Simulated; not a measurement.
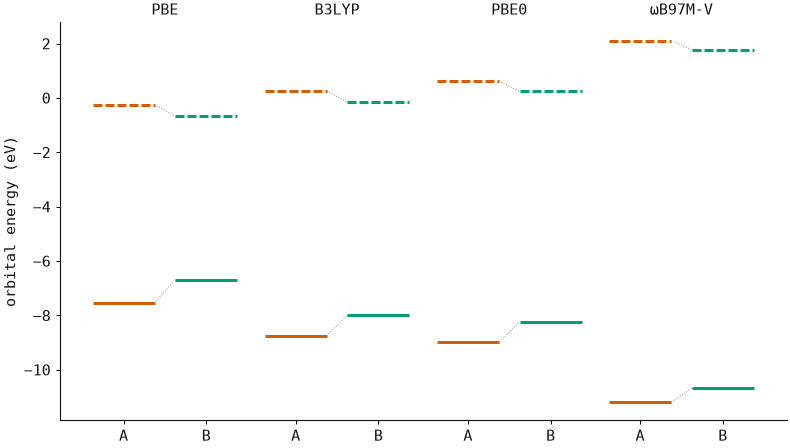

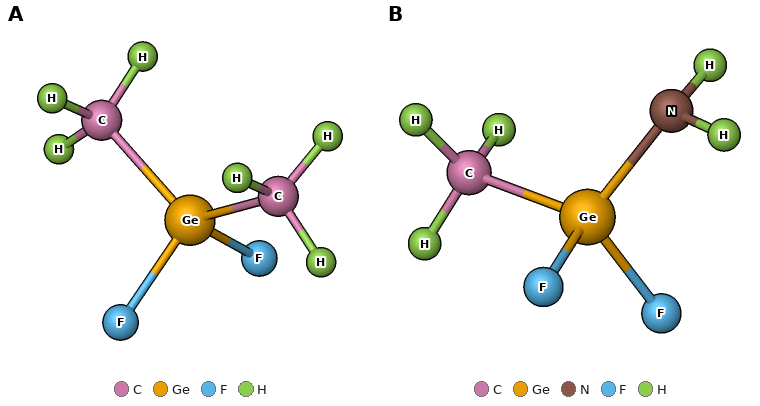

One change: A, C₂H₆F₂Ge (SMILES [CH3][Ge]([CH3])([F])[F]), becomes B, CH₅F₂GeN (SMILES [CH3][Ge]([NH2])([F])[F]). CH₃ on Ge is replaced by NH₂. HOMO (solid) and LUMO (dashed) computed in def2-TZVPP at PBE0-D4/def2-TZVP geometries, both minima by their frequencies, gas phase. Empty levels above zero depend strongly on the basis.

**What does the change do to HOMO and LUMO?**

PBE: the HOMO rises by 0.87 eV, the LUMO falls by 0.41 eV, and the separation goes from 7.31 to 6.02 eV. B3LYP: the HOMO rises by 0.77 eV, the LUMO falls by 0.39 eV, and the separation goes from 9.00 to 7.84 eV. PBE0: the HOMO rises by 0.74 eV, the LUMO falls by 0.38 eV, and the separation goes from 9.60 to 8.49 eV. ωB97M-V: the HOMO rises by 0.52 eV, the LUMO falls by 0.34 eV, and the separation goes from 13.31 to 12.46 eV.

**Do the functionals agree on the effect?**

They agree on the direction for both levels; the HOMO shift lies between 0.52 and 0.87 eV and the LUMO shift between −0.41 and −0.34 eV, while the separations themselves differ by up to 6.4 eV between functionals.
